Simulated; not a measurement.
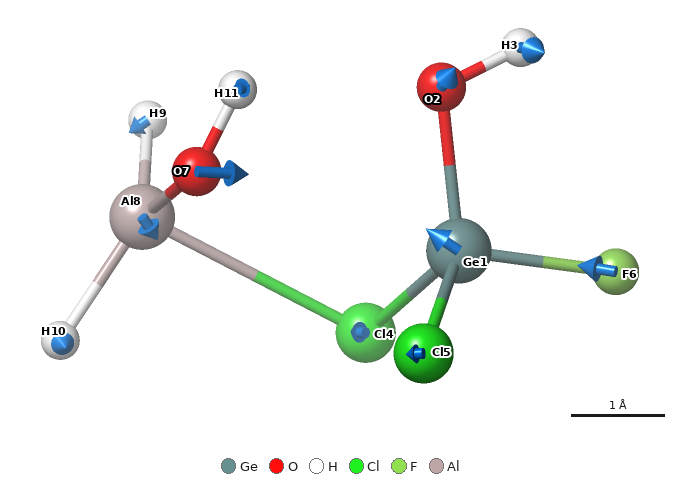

A relaxation of AlGeH4O2Cl2F. The starting structure is drawn; blue arrows show the displacements, at their true length. The two geometries are superimposed by the best rigid fit.

A ball-and-stick model, seen at a tilt.

The run was meant to prepare an end point of a later path (reaction) calculation, from a guessed geometry; whether the relaxed structure still is that end point isn't judged here.

The calculation used an electronic-structure code, RKS PBE/def2-SVP.

Input
```yaml
crystal:
  periodic: [false, false, false]
  atoms:
    - { symbol: Ge, position_ang: [-0.114131, 0.066034, 0.010918] }
    - { symbol: O, position_ang: [-0.552265, -0.215306, 1.704959] }
    - { symbol: H, position_ang: [-0.974717, -1.097526, 1.781017] }
    - { symbol: Cl, position_ang: [2.042147, -0.076338, -0.37668] }
    - { symbol: Cl, position_ang: [-0.978808, 1.780931, -0.910864] }
    - { symbol: F, position_ang: [-0.736339, -1.331626, -0.830411] }
    - { symbol: O, position_ang: [1.069869, 2.048198, 1.86448] }
    - { symbol: Al, position_ang: [2.754248, 1.602029, 1.67821] }
    - { symbol: H, position_ang: [3.380886, 0.497778, 2.650942] }
    - { symbol: H, position_ang: [3.610222, 2.607283, 0.786924] }
    - { symbol: H, position_ang: [0.513188, 1.546342, 2.509004] }
basis:
  gaussian: { orbitals: def2-SVP }
hamiltonian:
  xc: pbe
relax:
  f_tol: 0.03
  max_steps: 50
output:
  orbitals: {}
```

Run as
```bash
dft run input.yaml --threads 4 --pin off --max-ram 5120MiB --backend cpu --events-out ev --progress --plain --runs-dir out
```

**Describe the change and its energy.**

O7 moves most after the best rigid fit: 0.63 Å. By element the largest moves are O 0.63 Å, H 0.49 Å, F 0.45 Å, Ge 0.43 Å, Al 0.34 Å, Cl 0.25 Å. Some distances before and after: Ge1–O7 2.961 → 1.984 Å, Cl4–Al8 2.747 → 2.346 Å, Ge1–Cl4 2.195 → 2.405 Å, O7–Al8 1.752 → 1.875 Å. New bonds form, among them: Ge1–O7 (2.96 → 1.98 Å). Among the angles between lasting bonds that change: O2–Ge1–Cl4 113.7° → 130.4°, Cl4–Ge1–F6 102.3° → 86.4°, Cl4–Al8–H9 97.7° → 109.4°. Among other motions, torsion angles change about O7–Al8 by about 35°. After 12 geometry steps the energy has fallen by 54.7 kJ/mol. The largest force component goes from 0.53 to 0.021 eV/Å. The run took 29 s on 4 threads of Arm Neoverse V2, with other jobs on the host, peak memory 0.24 GiB.
